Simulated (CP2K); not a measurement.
**BI3 (boron triiodide): GFN2-xTB**

Aim: the vertical ionisation energy of BI3 (boron triiodide) at GFN2-xTB, from 2 runs. 

Program for the calculation: CP2K 2026.2.

9 further runs of the same task are left out: 4 that didn't finish, 5 set aside as unsound or not needed.

### 1 The structure to begin with

BI3 has 4 atoms, charge 0, and is taken as a singlet. As SMILES, `IB(I)I`. Geometry: relaxed at PBE0-D4/def2-TZVP.

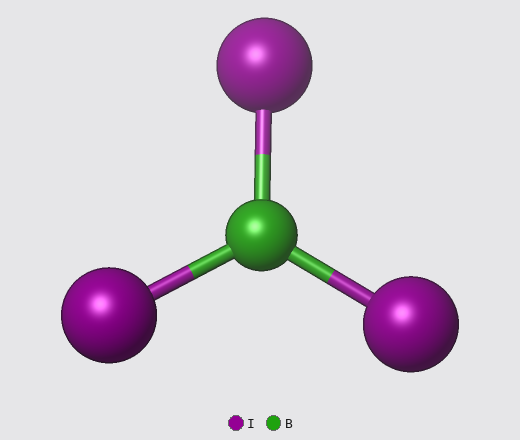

The structure, seen from a chosen angle (iodine purple, boron green).

### 2 The energy at GFN2-xTB

molecule.xyz

```xyz
4

I     -1.308500    -0.295200     1.615600
B      0.013900    -0.015100    -0.005100
I      1.876800    -1.006300    -0.030300
I     -0.526500     1.256300    -1.600500
```

mol.inp

```
&global
   project_name mol
   run_type ENERGY
   print_level MEDIUM
&end global
&force_eval
   method Quickstep
   &dft
      &qs
         method XTB
         eps_default 1.0E-10
         &xtb
            gfn_type TBLITE
            &tblite
               method GFN2
            &end tblite
            check_atomic_charges F
         &end xtb
      &end qs
      &poisson
         periodic NONE
         poisson_solver ANALYTIC
      &end poisson
      &scf
         scf_guess ATOMIC
         eps_scf 1.0E-06
         max_scf 150
         added_mos 2
         &diagonalization
            algorithm STANDARD
         &end diagonalization
         &mixing
            method DIRECT_P_MIXING
            alpha 0.4
         &end mixing
      &end scf
      &print
         &moments
            periodic F
            reference COM
            max_moment 1
         &end moments
         &mo ON
            energies T
            occupation_numbers T
            ndigits 6
            &each
               qs_scf 0
            &end each
            add_last NUMERIC
         &end mo
         &hirshfeld OFF
         &end hirshfeld
      &end print
   &end dft
   &subsys
      &cell
         abc 11.2 10.3 11.2
         periodic NONE
      &end cell
      &topology
         coord_file_name molecule.xyz
         coord_file_format XYZ
         &center_coordinates
         &end center_coordinates
      &end topology
   &end subsys
&end force_eval
```

On the command line:

```
$ OMP_NUM_THREADS=1 cp2k.psmp mol.inp > mol.out
```

What it wrote:

```text
CP2K| version string:                                       CP2K version 2026.2
[...]
 GLOBAL| Method name                                                        CP2K
[...]
 GLOBAL| Run type                                                         ENERGY
[...]
                             - Atoms:                                          4
[...]
                             - Spherical basis functions:                     31
[...]
 Number of electrons:                                                         24
[...]
  *** SCF run converged in    16 steps ***
[...]
  Fermi energy:                                                -0.34849536563055
[...]
 TB_DIPOLE| Moment [Debye]          0.00020919      -0.00016626      -0.00011554
 TB_DIPOLE| Derivative [a.u.]       0.00000000       0.00000000       0.00000000
[...]
 ENERGY| Total FORCE_EVAL ( QS ) energy [hartree]            -12.750648092123994
[...]
```

Run time: 0.42 s. Hardware: 1 thread of Arm Neoverse N1, shared host; peak memory 0.33 GiB.

### 3 The doublet cation, same level

molecule.xyz is that of step 2.

molecule.inp

```
&GLOBAL
  PROJECT_NAME molecule
  RUN_TYPE ENERGY
  PRINT_LEVEL MEDIUM
&END GLOBAL

&FORCE_EVAL
  METHOD QUICKSTEP
  &DFT
    CHARGE 1
    MULTIPLICITY 2
    LSD T
    &QS
      METHOD XTB
      EPS_DEFAULT 1.0E-10
      &XTB
        GFN_TYPE TBLITE
        &TBLITE
          METHOD GFN2
        &END TBLITE
        CHECK_ATOMIC_CHARGES F
      &END XTB
    &END QS
    &POISSON
      PERIODIC NONE
      POISSON_SOLVER ANALYTIC
    &END POISSON
    &SCF
      SCF_GUESS ATOMIC
      EPS_SCF 1.0E-06
      MAX_SCF 150
      ADDED_MOS 4
      &DIAGONALIZATION
        ALGORITHM STANDARD
      &END DIAGONALIZATION
      &MIXING
        METHOD DIRECT_P_MIXING
        ALPHA 0.4
      &END MIXING
      &SMEAR ON
        METHOD FERMI_DIRAC
        ELECTRONIC_TEMPERATURE [K] 300
        FIXED_MAGNETIC_MOMENT 1.0
      &END SMEAR
    &END SCF
    &PRINT
      &MOMENTS
        PERIODIC F
        REFERENCE COM
        MAX_MOMENT 1
      &END MOMENTS
      &MO ON
        ENERGIES T
        OCCUPATION_NUMBERS T
        NDIGITS 6
        &EACH
          QS_SCF 0
        &END EACH
        ADD_LAST NUMERIC
      &END MO
      &HIRSHFELD OFF
      &END HIRSHFELD
    &END PRINT
  &END DFT
  &SUBSYS
    &CELL
      ABC [angstrom] 11.2 10.3 11.2
      PERIODIC NONE
    &END CELL
    &TOPOLOGY
      COORD_FILE_NAME molecule.xyz
      COORD_FILE_FORMAT XYZ
      &CENTER_COORDINATES
      &END CENTER_COORDINATES
    &END TOPOLOGY
  &END SUBSYS
&END FORCE_EVAL
```

On the command line:

```
$ OMP_NUM_THREADS=1 cp2k.psmp molecule.inp > molecule.out
```

What it wrote:

```text
CP2K| version string:                                       CP2K version 2026.2
[...]
 GLOBAL| Method name                                                        CP2K
[...]
 GLOBAL| Run type                                                         ENERGY
[...]
                             - Atoms:                                          4
[...]
                             - Spherical basis functions:                     31
[...]
 Number of electrons:                                                         12
[...]
  *** SCF run converged in    24 steps ***
[...]
  Fermi energy:                                                -0.60493503436315
[...]
 TB_DIPOLE| Moment [Debye]          0.00005339      -0.00010603      -0.00005152
 TB_DIPOLE| Derivative [a.u.]       0.00000000       0.00000000       0.00000000
[...]
 ENERGY| Total FORCE_EVAL ( QS ) energy [hartree]            -12.207814881425099
[...]
```

Run time: 0.48 s. Hardware: 1 thread of Arm Neoverse N1, shared host; peak memory 0.33 GiB.

### 4 Results

Level: GFN2-xTB.

| quantity | value |
| --- | --- |
| singlet BI3: total energy | -12.75065 Eh |
| singlet BI3: dipole moment (from atomic charges alone) | 0.00 D |
| singlet BI3: HOMO energy | -12.00 eV |
| singlet BI3: LUMO energy | -8.59 eV |
| singlet BI3: HOMO–LUMO gap | 3.41 eV |
| singlet BI3: dispersion energy | -13.28 kJ/mol |
| doublet cation: total energy | -12.20781 Eh |
| doublet cation: HOMO energy (highest over α and β) | -17.79 eV |
| doublet cation: LUMO energy (lowest over α and β) | -17.61 eV |
| doublet cation: dispersion energy | -12.56 kJ/mol |
| vertical ionisation energy (to the doublet cation) | 14.771 eV |

Removing an electron at fixed nuclei costs 14.77 eV (1425 kJ/mol). No empirical shift is applied, and without it xTB methods put this difference several eV too high.
